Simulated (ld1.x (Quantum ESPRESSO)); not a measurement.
**A TM potential for zinc, from input to tests**

Do these settings give a usable potential? It is generated, then checked for transferability, scattering, ghosts and hardness.

Method: ld1.x (Quantum ESPRESSO) 7.5, PBE, scalar-relativistic.

### Step 1. The atom and the settings

The settings as typed:

| Item | Value |
| --- | --- |
| element | zinc (Zn, Z = 30) |
| type | norm-conserving Troullier–Martins (Kleinman–Bylander form) |
| frozen core | [Ar] |
| valence charge | 12 |
| reference configuration | 3d10 4s1 4p0 (charge +1) |
| partial waves | 4s (bound): rc 2.05 bohr; 4p (bound, empty): rc 2.20 bohr; 3d (bound): rc 0.85 bohr |
| local potential | all-electron potential smoothed inside 0.80 bohr (lloc = -1) |
| core correction | a·sin(br)/r model core inside 0.75 bohr |

The nodes and maxima of the atom's own shells, from an earlier all-electron run, set the scale for the radii.

All-electron outer shells of the reference configuration (PBE, scalar-relativistic, ld1.x):

```tsv
shell	level (eV)	outermost node (bohr)	outermost maximum (bohr)
3s	-138.90	0.28	0.59
3p	-93.08	0.25	0.59
3d	-19.76	–	0.57
4s	-14.00	0.84	1.99
4p	-7.78	0.91	2.55
```

### Step 2. Generation

Input file Zn.in:

```
 &input
   title='Zn', zed=30., rel=1, dft='PBE', iswitch=3,
   config='[Ar] 3d10 4s1 4p0',
   nld=3, rlderiv=2.40, eminld=-3.0, emaxld=5.0, deld=0.02
 /
 &inputp
   pseudotype=2, tm=.true., lloc=-1, rcloc=0.80,
   nlcc=.true., rcore=0.75,
   file_pseudopw='Zn.UPF', file_wfcaegen='ae.wfc', file_wfcncgen='nc.wfc', file_beta='beta', file_chi='chi'
 /
3
4S  1  0   1.00   0.00  2.05  2.05  0.0
4P  2  1   0.00   0.00  2.20  2.20  0.0
3D  3  2  10.00   0.00  0.85  0.85  0.0
 &test
   configts(1)='3d10 4s1 4p0'
 /
```

Command:

```sh
$ ld1.x < Zn.in > Zn.out
```

Output in Zn.out (without the banner and most projector matrices):

```text
     Program LD1 v.7.5
     --------------------------- All-electron run ----------------------------

     Zn
     scalar relativistic calculation

     atomic number is 30.00
     dft =PBE   lsd =0 sic =0 latt =0  beta=0.20 tr2=1.0E-14
     Exchange-correlation= PBE
                           (   1   4   3   4   0   0   0)
     mesh =1201 r(mesh) =  99.36527 a.u. xmin = -7.00 dx = 0.01250
     1 Ry =  13.60569312 eV, c = 137.03599908

     n l     nl                  e(Ry)          e(Ha)          e(eV)
     1 0     1S 1( 2.00)      -700.8427      -350.4213     -9535.4506
     2 0     2S 1( 2.00)       -85.8347       -42.9173     -1167.8400
     2 1     2P 1( 6.00)       -74.4948       -37.2474     -1013.5532
     3 0     3S 1( 2.00)       -10.2090        -5.1045      -138.8999
     3 1     3P 1( 6.00)        -6.8416        -3.4208       -93.0845
     3 2     3D 1(10.00)        -1.4523        -0.7262       -19.7601
     4 0     4S 1( 1.00)        -1.0288        -0.5144       -13.9976
     4 1     4P 1( 0.00)        -0.5716        -0.2858        -7.7776

     final scf error:  7.7E-15 reached in  33 iterations

     Etot =   -3591.314101 Ry,   -1795.657050 Ha,  -48862.317563 eV

     Ekin =    3648.525534 Ry,    1824.262767 Ha,   49640.718766 eV
     Encl =   -8633.944473 Ry,   -4316.972237 Ha, -117470.798947 eV
     Eh   =    1536.713277 Ry,     768.356639 Ha,   20908.049269 eV
     Exc  =    -142.608439 Ry,     -71.304219 Ha,   -1940.286651 eV

     normalization and overlap integrals

     s(1S/1S) =  1.000000  <r> =   0.0503  <r2> =    0.0034  r(max) =   0.0329
     s(2S/2S) =  1.000000  <r> =   0.2262  <r2> =    0.0604  r(max) =   0.1894
     s(2P/2P) =  1.000000  <r> =   0.1983  <r2> =    0.0482  r(max) =   0.1513
     s(3S/3S) =  1.000000  <r> =   0.6813  <r2> =    0.5366  r(max) =   0.5908
     s(3P/3P) =  1.000000  <r> =   0.7137  <r2> =    0.6021  r(max) =   0.5908
     s(3D/3D) =  1.000000  <r> =   0.8969  <r2> =    1.0766  r(max) =   0.5691
     s(4S/4S) =  1.000000  <r> =   2.4011  <r2> =    6.6447  r(max) =   1.9864
     s(4P/4P) =  1.000000  <r> =   3.1548  <r2> =   11.5875  r(max) =   2.5505

     ------------------------ End of All-electron run ------------------------

     --------------------- Generating NC pseudopotential ---------------------

      Generating local potential from pseudized AE potential:
      Matching radius rcloc =   0.8000

      Local pseudo, rcloc= 0.798 Estimated cut-off energy=    38.66 Ry

      Computing core charge for nlcc:

       r > 0.76 : true rho core
       r < 0.76 : rho core = a sin(br)/r    a=  21.49  b=   3.20

      Integrated core pseudo-charge :   8.19

      Wfc   4S  rcut= 2.062  Using Troullier-Martins method

      Wfc   4P  rcut= 2.223  Using Troullier-Martins method

      Wfc   3D  rcut= 0.860  Using Troullier-Martins method

     ------------------- End of pseudopotential generation -------------------

     [... the all-electron block is printed once more ...]


     Computing logarithmic derivative in   2.41107
     Computing logarithmic derivative in   2.41107
     Computing the partial wave expansion
     R is outside the sphere for l=    0 j= 0.00
     R is outside the sphere for l=    1 j= 0.00
     R is outside the sphere for l=    2 j= 0.00

     ---------------------- Testing the pseudopotential ----------------------

     Zn
     scalar relativistic calculation

     atomic number is 30.00   valence charge is 12.00
     dft =PBE   lsd =0 sic =0 latt =0  beta=0.20 tr2=1.0E-14
     mesh =1201 r(mesh) =  99.36527 xmin = -7.00 dx = 0.01250

     n l     nl             e AE (Ry)        e PS (Ry)    De AE-PS (Ry)
     3 2     3D   1(10.00)       -1.45234       -1.45233       -0.00001
     1 0     4S   1( 1.00)       -1.02881       -1.02881        0.00000
     2 1     4P   1( 0.00)       -0.57164       -0.57164       -0.00000

     eps = 7.2E-15  iter =  5

     Etot =   -3591.314101 Ry,   -1795.657050 Ha,  -48862.317563 eV
     Etotps =  -143.051297 Ry,     -71.525649 Ha,   -1946.312050 eV

     Ekin =     201.763930 Ry,     100.881965 Ha,    2745.138116 eV
     Encl =    -371.472435 Ry,    -185.736218 Ha,   -5054.139957 eV
     Ehrt =     113.916790 Ry,      56.958395 Ha,    1549.916885 eV
     Ecxc =     -41.804905 Ry,     -20.902452 Ha,    -568.784708 eV
     (Ecc =     -16.378318 Ry,      -8.189159 Ha,    -222.838369 eV)
     Epseu=     -45.454677 Ry,     -22.727338 Ha,    -618.442385 eV

     ---------------------- End of pseudopotential test ----------------------
```

It took 1.8 s on 1 thread of Neoverse-N1, shared host. (Generation and the later configuration tests together.)

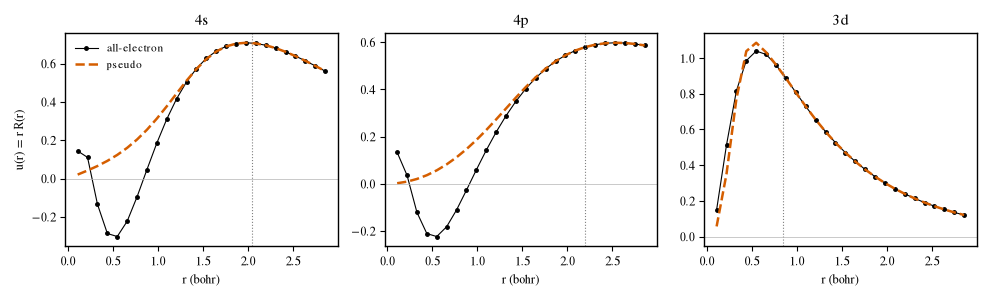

All-electron and pseudo partial waves (4s, 4p, 3d), with the matching radii dotted. The curves join 26 sampled radii, too few to resolve the innermost nodes.

### Step 3. Transferability test

Input file Zn.test.in:

```
 &input
   title='Zn', zed=30., rel=1, dft='PBE', iswitch=2,
   config='[Ar] 3d10 4s1 4p0'
 /
 &test
   file_pseudo='Zn.UPF', nconf=8,
   configts(1)='3d10 4s1 4p0',
   configts(2)='3d10 4s2 4p0',
   configts(3)='3d10 4s0 4p0',
   configts(4)='3d9 4s0 4p0',
   configts(5)='3d10 4s0 4p1',
   configts(6)='3d10 4s0 4p2',
   configts(7)='3d10 4s1 4p1',
   configts(8)='3d9 4s2 4p1'
 /
```

Command:

```sh
$ ld1.x < Zn.test.in > Zn.test.out
```

Zn.test.out, the pseudopotential blocks, each with the warnings that came before it:

```text
     ---------------------- Testing the pseudopotential ----------------------

     Zn
     scalar relativistic calculation

     atomic number is 30.00   valence charge is 12.00
     dft =PBE   lsd =0 sic =0 latt =0  beta=0.20 tr2=1.0E-14
     mesh =1201 r(mesh) =  99.36527 xmin = -7.00 dx = 0.01250

     n l     nl             e AE (Ry)        e PS (Ry)    De AE-PS (Ry)
     3 2     3D   1(10.00)       -1.45234       -1.45233       -0.00001
     1 0     4S   1( 1.00)       -1.02881       -1.02881        0.00000
     2 1     4P   1( 0.00)       -0.57164       -0.57164       -0.00000

     eps = 4.2E-16  iter =  8

     Etot =   -3591.314101 Ry,   -1795.657050 Ha,  -48862.317563 eV
     Etotps =  -143.051297 Ry,     -71.525649 Ha,   -1946.312053 eV

     Ekin =     201.763930 Ry,     100.881965 Ha,    2745.138119 eV
     Encl =    -371.472436 Ry,    -185.736218 Ha,   -5054.139962 eV
     Ehrt =     113.916790 Ry,      56.958395 Ha,    1549.916886 eV
     Ecxc =     -41.804905 Ry,     -20.902453 Ha,    -568.784709 eV
     (Ecc =     -16.378318 Ry,      -8.189159 Ha,    -222.838369 eV)
     Epseu=     -45.454677 Ry,     -22.727339 Ha,    -618.442387 eV

     ---------------------- End of pseudopotential test ----------------------

     ---------------------- Testing the pseudopotential ----------------------

     Zn
     scalar relativistic calculation

     atomic number is 30.00   valence charge is 12.00
     dft =PBE   lsd =0 sic =0 latt =0  beta=0.20 tr2=1.0E-14
     mesh =1201 r(mesh) =  99.36527 xmin = -7.00 dx = 0.01250

     n l     nl             e AE (Ry)        e PS (Ry)    De AE-PS (Ry)
     3 2     3D   1(10.00)       -0.74529       -0.74961        0.00433
     1 0     4S   1( 2.00)       -0.43941       -0.43877       -0.00063
     2 1     4P   1( 0.00)       -0.08200       -0.08188       -0.00013

     eps = 6.9E-15  iter =  9

     Etot =   -3592.040867 Ry,   -1796.020433 Ha,  -48872.205716 eV
     Etotps =  -143.777680 Ry,     -71.888840 Ha,   -1956.194994 eV
     dEtot_ae =      -0.726766 Ry
     dEtot_ps =      -0.726383 Ry,   Delta E=      -0.000383 Ry

     Ekin =     200.819009 Ry,     100.409505 Ha,    2732.281810 eV
     Encl =    -379.504653 Ry,    -189.752326 Ha,   -5163.423841 eV
     Ehrt =     121.957314 Ry,      60.978657 Ha,    1659.313783 eV
     Ecxc =     -42.195266 Ry,     -21.097633 Ha,    -574.095847 eV
     (Ecc =     -16.378318 Ry,      -8.189159 Ha,    -222.838369 eV)
     Epseu=     -44.854084 Ry,     -22.427042 Ha,    -610.270900 eV

     ---------------------- End of pseudopotential test ----------------------

     ---------------------- Testing the pseudopotential ----------------------

     Zn
     scalar relativistic calculation

     atomic number is 30.00   valence charge is 12.00
     dft =PBE   lsd =0 sic =0 latt =0  beta=0.20 tr2=1.0E-14
     mesh =1201 r(mesh) =  99.36527 xmin = -7.00 dx = 0.01250

     n l     nl             e AE (Ry)        e PS (Ry)    De AE-PS (Ry)
     3 2     3D   1(10.00)       -2.26787       -2.26371       -0.00417
     1 0     4S   1( 0.00)       -1.69262       -1.69583        0.00322
     2 1     4P   1( 0.00)       -1.15083       -1.15305        0.00222

     eps = 2.2E-15  iter =  7

     Etot =   -3589.958585 Ry,   -1794.979293 Ha,  -48843.874834 eV
     Etotps =  -141.694340 Ry,     -70.847170 Ha,   -1927.849702 eV
     dEtot_ae =       1.355516 Ry
     dEtot_ps =       1.356958 Ry,   Delta E=      -0.001442 Ry

     Ekin =     203.109650 Ry,     101.554825 Ha,    2763.447562 eV
     Encl =    -362.264277 Ry,    -181.132138 Ha,   -4928.856577 eV
     Ehrt =     105.344723 Ry,      52.672362 Ha,    1433.287978 eV
     Ecxc =     -41.392851 Ry,     -20.696426 Ha,    -563.178430 eV
     (Ecc =     -16.378318 Ry,      -8.189159 Ha,    -222.838369 eV)
     Epseu=     -46.491585 Ry,     -23.245792 Ha,    -632.550234 eV

     ---------------------- End of pseudopotential test ----------------------

     Warning: n=2, l=1 expected 0 nodes, found 1
     ---------------------- Testing the pseudopotential ----------------------

     Zn
     scalar relativistic calculation

     atomic number is 30.00   valence charge is 12.00
     dft =PBE   lsd =0 sic =0 latt =0  beta=0.20 tr2=1.0E-14
     mesh =1201 r(mesh) =  99.36527 xmin = -7.00 dx = 0.01250

     n l     nl             e AE (Ry)        e PS (Ry)    De AE-PS (Ry)
     3 2     3D   1( 9.00)       -3.72772       -3.75304        0.02533  !
     1 0     4S   1( 0.00)       -2.61361       -2.61656        0.00295
     2 1     4P   1( 0.00)       -1.95828       -1.95828        0.00000

     eps = 2.2E-17  iter =  9

     Etot =   -3586.979404 Ry,   -1793.489702 Ha,  -48803.341013 eV
     Etotps =  -138.706893 Ry,     -69.353447 Ha,   -1887.203422 eV
     dEtot_ae =       4.334696 Ry
     dEtot_ps =       4.344404 Ry,   Delta E=      -0.009708 Ry

     Ekin =     197.422012 Ry,      98.711006 Ha,    2686.063313 eV
     Encl =    -341.261785 Ry,    -170.630893 Ha,   -4643.103125 eV
     Ehrt =      90.933850 Ry,      45.466925 Ha,    1237.218056 eV
     Ecxc =     -39.903916 Ry,     -19.951958 Ha,    -542.920441 eV
     (Ecc =     -16.378318 Ry,      -8.189159 Ha,    -222.838369 eV)
     Epseu=     -45.897054 Ry,     -22.948527 Ha,    -624.461225 eV

     ---------------------- End of pseudopotential test ----------------------

     ---------------------- Testing the pseudopotential ----------------------

     Zn
     scalar relativistic calculation

     atomic number is 30.00   valence charge is 12.00
     dft =PBE   lsd =0 sic =0 latt =0  beta=0.20 tr2=1.0E-14
     mesh =1201 r(mesh) =  99.36527 xmin = -7.00 dx = 0.01250

     n l     nl             e AE (Ry)        e PS (Ry)    De AE-PS (Ry)
     3 2     3D   1(10.00)       -1.58374       -1.58395        0.00022
     1 0     4S   1( 0.00)       -1.11084       -1.11172        0.00087
     2 1     4P   1( 1.00)       -0.63824       -0.63855        0.00031

     eps = 3.7E-15  iter =  7

     Etot =   -3590.849298 Ry,   -1795.424649 Ha,  -48855.993599 eV
     Etotps =  -142.586191 Ry,     -71.293096 Ha,   -1939.983964 eV
     dEtot_ae =       0.464803 Ry
     dEtot_ps =       0.465106 Ry,   Delta E=      -0.000303 Ry

     Ekin =     202.796898 Ry,     101.398449 Ha,    2759.192362 eV
     Encl =    -370.102072 Ry,    -185.051036 Ha,   -5035.495210 eV
     Ehrt =     112.488483 Ry,      56.244241 Ha,    1530.483776 eV
     Ecxc =     -41.700648 Ry,     -20.850324 Ha,    -567.366224 eV
     (Ecc =     -16.378318 Ry,      -8.189159 Ha,    -222.838369 eV)
     Epseu=     -46.068852 Ry,     -23.034426 Ha,    -626.798668 eV

     ---------------------- End of pseudopotential test ----------------------

     ---------------------- Testing the pseudopotential ----------------------

     Zn
     scalar relativistic calculation

     atomic number is 30.00   valence charge is 12.00
     dft =PBE   lsd =0 sic =0 latt =0  beta=0.20 tr2=1.0E-14
     mesh =1201 r(mesh) =  99.36527 xmin = -7.00 dx = 0.01250

     n l     nl             e AE (Ry)        e PS (Ry)    De AE-PS (Ry)
     3 2     3D   1(10.00)       -1.04121       -1.04345        0.00225
     1 0     4S   1( 0.00)       -0.62419       -0.62448        0.00029
     2 1     4P   1( 2.00)       -0.21038       -0.21035       -0.00002

     eps = 6.3E-15  iter = 10

     Etot =   -3591.264871 Ry,   -1795.632436 Ha,  -48861.647761 eV
     Etotps =  -143.001885 Ry,     -71.500942 Ha,   -1945.639761 eV
     dEtot_ae =       0.049230 Ry
     dEtot_ps =       0.049413 Ry,   Delta E=      -0.000183 Ry

     Ekin =     202.710062 Ry,     101.355031 Ha,    2758.010895 eV
     Encl =    -376.444394 Ry,    -188.222197 Ha,   -5121.786898 eV
     Ehrt =     118.620879 Ry,      59.310439 Ha,    1613.919276 eV
     Ecxc =     -41.987882 Ry,     -20.993941 Ha,    -571.274232 eV
     (Ecc =     -16.378318 Ry,      -8.189159 Ha,    -222.838369 eV)
     Epseu=     -45.900550 Ry,     -22.950275 Ha,    -624.508802 eV

     ---------------------- End of pseudopotential test ----------------------

     ---------------------- Testing the pseudopotential ----------------------

     Zn
     scalar relativistic calculation

     atomic number is 30.00   valence charge is 12.00
     dft =PBE   lsd =0 sic =0 latt =0  beta=0.20 tr2=1.0E-14
     mesh =1201 r(mesh) =  99.36527 xmin = -7.00 dx = 0.01250

     n l     nl             e AE (Ry)        e PS (Ry)    De AE-PS (Ry)
     3 2     3D   1(10.00)       -0.90727       -0.91012        0.00286
     1 0     4S   1( 1.00)       -0.54398       -0.54373       -0.00026
     2 1     4P   1( 1.00)       -0.15440       -0.15430       -0.00010

     eps = 1.6E-15  iter =  9

     Etot =   -3591.667036 Ry,   -1795.833518 Ha,  -48867.119490 eV
     Etotps =  -143.404152 Ry,     -71.702076 Ha,   -1951.112881 eV
     dEtot_ae =      -0.352935 Ry
     dEtot_ps =      -0.352854 Ry,   Delta E=      -0.000081 Ry

     Ekin =     201.719606 Ry,     100.859803 Ha,    2744.535057 eV
     Encl =    -377.818267 Ry,    -188.909134 Ha,   -5140.479400 eV
     Ehrt =     120.111011 Ry,      60.055505 Ha,    1634.193551 eV
     Ecxc =     -42.075032 Ry,     -21.037516 Ha,    -572.459977 eV
     (Ecc =     -16.378318 Ry,      -8.189159 Ha,    -222.838369 eV)
     Epseu=     -45.341469 Ry,     -22.670734 Ha,    -616.902112 eV

     ---------------------- End of pseudopotential test ----------------------

     BEWARE! Errors in PS-KS equations
     Warning: n=1, l=0 expected 0 nodes, found 1
     ---------------------- Testing the pseudopotential ----------------------

     Zn
     scalar relativistic calculation

     atomic number is 30.00   valence charge is 12.00
     dft =PBE   lsd =0 sic =0 latt =0  beta=0.20 tr2=1.0E-14
     mesh =1201 r(mesh) =  99.36527 xmin = -7.00 dx = 0.01250

     n l     nl             e AE (Ry)        e PS (Ry)    De AE-PS (Ry)
     3 2     3D   1( 9.00)       -1.33743       -1.96383        0.62640  !
     1 0     4S   1( 2.00)       -0.63629       -1.16235        0.52606  !
     2 1     4P   1( 1.00)       -0.19071       -0.19071        0.00000

     eps = 6.6E-15  iter = 26

     Etot =   -3591.140966 Ry,   -1795.570483 Ha,  -48859.961944 eV
     Etotps =  -142.637171 Ry,     -71.318586 Ha,   -1940.677579 eV
     dEtot_ae =       0.173135 Ry
     dEtot_ps =       0.414126 Ry,   Delta E=      -0.240991 Ry

     Ekin =     195.130368 Ry,      97.565184 Ha,    2654.883904 eV
     Encl =    -362.032519 Ry,    -181.016259 Ha,   -4925.703352 eV
     Ehrt =     108.749532 Ry,      54.374766 Ha,    1479.612765 eV
     Ecxc =     -40.938762 Ry,     -20.469381 Ha,    -557.000236 eV
     (Ecc =     -16.378318 Ry,      -8.189159 Ha,    -222.838369 eV)
     Epseu=     -43.545790 Ry,     -21.772895 Ha,    -592.470661 eV

     ---------------------- End of pseudopotential test ----------------------
```

1 test gave no usable energy difference (3d9 4s2 4p1).

The tests as a table, with energies relative to 3d10 4s1 4p0. A star marks tests that logged a warning.

| valence configuration | charge | ΔE all-electron (eV) | error AE − PS (meV) |
| --- | --- | --- | --- |
| 3d10 4s2 4p0 | 0 | -9.888 | -5.2 |
| 3d10 4s0 4p0 | +2 | 18.443 | -20 |
| 3d9 4s0 4p0 * | +3 | 58.977 | -132 |
| 3d10 4s0 4p1 | +1 | 6.324 | -4.1 |
| 3d10 4s0 4p2 | 0 | 0.670 | -2.5 |
| 3d10 4s1 4p1 | 0 | -4.802 | -1.1 |

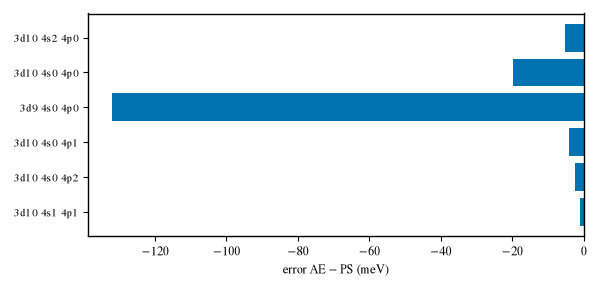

Error of the potential in each test configuration.

### Step 4. Scattering by logarithmic derivatives

Taken from the files of the generation run. The phase is arctan(r·u′/u) with u = r·R, unwrapped, with energies in Ry. A pole is an energy at which the radial function vanishes at the test radius. The pseudo phase is shifted by a multiple of π to meet the all-electron one at the reference energy. Levels narrower than the energy grid can be missing from the poles. The last column is the largest difference on the grid between −1 and +1 Ry.

| channel | radius (bohr) | reference (Ry) | poles AE | poles PS | window around the reference with phases within 0.05 rad (Ry) | largest difference near zero (rad) |
| --- | --- | --- | --- | --- | --- | --- |
| s | 2.41 | -1.03 | 0.74 | 0.67 | below 2.1 | 0.011 |
| p | 2.41 | -0.57 | 1.92 | 1.89 | below 4.3 | 0.002 |
| d | 2.41 | -1.45 | -1.36, 4.04 | -1.36, 4.07 | the whole range | 0.005 |

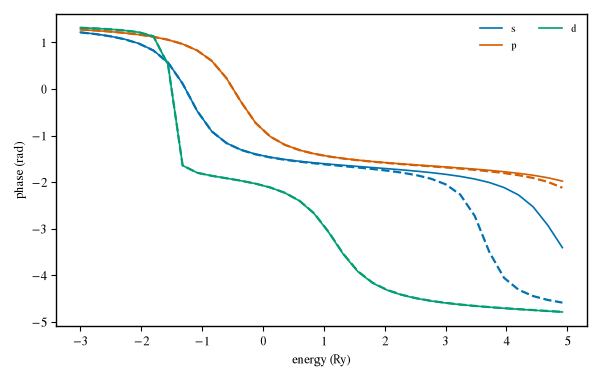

Phases by channel: all-electron solid, pseudo dashed.

### Step 5. Cutoff and ghost test in a Bessel basis

This step uses the generator's waves and projectors in a separate script. Basis: spherical Bessel functions vanishing at 20 bohr, q² up to the cutoff; potential fixed at the reference.

All-electron valence levels (Ry): 4s -1.0288, 4p -0.5716, 3d -1.4523. The lowest levels of each channel (Ry) by cutoff; the last column sums, over occupied levels, occupation times the distance from the level at 400 Ry. A positive value at high cutoff is not a bound level.

| cutoff (Ry) | s #1 | s #2 | p #1 | p #2 | d #1 | f #1 | Σ f·Δε (mRy) |
| --- | --- | --- | --- | --- | --- | --- | --- |
| 8 | -1.0200 | -0.3156 | -0.5695 | -0.1632 | -0.2035 | -0.0495 | 12495.5 |
| 25 | -11.1758 | -1.0274 | -0.5716 | -0.1635 | -0.2262 | -0.0495 | 12260.8 |
| 50 | -17.4500 | -1.0288 | -1.9910 | -0.5716 | -0.2787 | -0.0495 | 11734.0 |
| 100 | -19.2282 | -1.0288 | -3.6587 | -0.5716 | -0.6314 | -0.0495 | 8207.0 |
| 180 | -19.3885 | -1.0288 | -3.8248 | -0.5716 | -1.3512 | -0.0495 | 1009.7 |
| 300 | -19.3911 | -1.0288 | -3.8286 | -0.5716 | -1.4520 | -0.0495 | 1.6 |
| 400 | -19.3911 | -1.0288 | -3.8287 | -0.5716 | -1.4521 | -0.0495 | 0.0 |

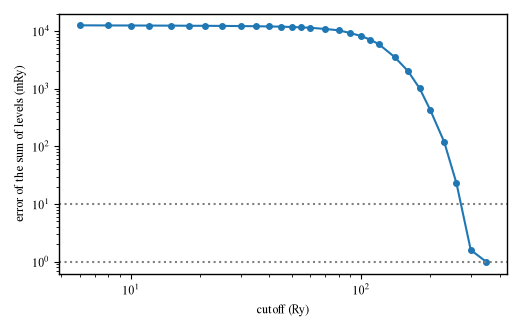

Occupation-weighted error of the valence levels against the cutoff; the dotted lines mark 10 and 1 mRy.

The sum stays within 10 mRy from 300 Ry and within 1 mRy only somewhere over 300 Ry. The sum leaves out empty levels, which can need more. Ghost test: ghost states, bound below the all-electron valence or empty levels of the same l: s at -263.8 eV, p at -52.1 eV.

### Step 6. Outcome

| quantity | value |
| --- | --- |
| cutoffs for 10 and 1 mRy, occupied levels | 300 Ry and over 300 Ry |
| bound ghosts | s at -263.83 eV, p at -52.09 eV |
| largest test error (AE − PS) | -132 meV, for 3d9 4s0 4p0 (one of 2 tests with a warning) (1 test unsolved) |
| largest phase difference near zero energy, channels read | 0.011 rad |

What this shows: A bound ghost (s, p) makes it unfit for use: electrons can fall into a state that the atom doesn't have. By total energies transferability is fair for so large an energy: the largest error is 132 meV on 59.0 eV, for 3d9 4s0 4p0. That test lies far up in energy; among those under 40 eV, nearer to bonding, the largest error is 20 meV. Of the tests 1 gave no usable energy difference, which is a warning in itself. It counts as very hard, with 300 Ry needed at the looser tolerance. The tighter tolerance needs over 300 Ry, and converged work needs a cutoff nearer that. The slowest occupied level is 3d: taken alone it needs 300 Ry to come within 1 mRy, against 30 Ry for 4s. Near zero energy the phases of the channels with partial waves agree within 0.011 rad. These are tests on the free atom; a crystal test is still owed.
